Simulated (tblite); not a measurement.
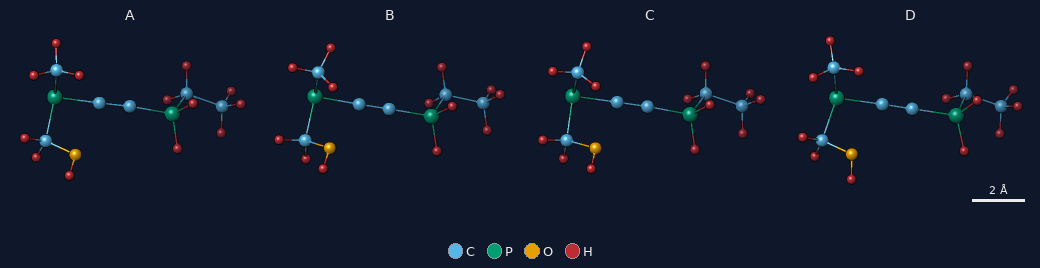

4 geometries from one relaxation of C6H13OP2 (charge +1), in shuffled order. The picture is a ball-and-stick view, seen at a tilt.

All numbers below come from GFN2-xTB geometry optimisation, gas phase (tblite). 

### Put them in the order of the run, from the start to the converged end.

D, A, C, B. They are steps 0, 27, 47, 129, at +84.2 kJ/mol, +10.1 kJ/mol, +2.45 kJ/mol relative to the last. Over 129 geometry steps the energy falls by 84.2 kJ/mol. The atom that moves furthest after the best rigid fit is an H atom (0.88 Å). By element the largest moves are H 0.88 Å, O 0.36 Å, C 0.27 Å, P 0.22 Å. Some distances before and after: C–P 1.831 → 1.767 Å, H–P 1.419 → 1.378 Å, C–H 1.127 → 1.088 Å, C–P 1.759 → 1.723 Å. Among the angles between lasting bonds that change: C–P–C 104.7° → 94.9°, C–P–C 107.0° → 97.3°, H–C–H 116.1° → 108.2°. Groups turn about C–P by about 35°, C–O by about 35°, C–P by about 25°.
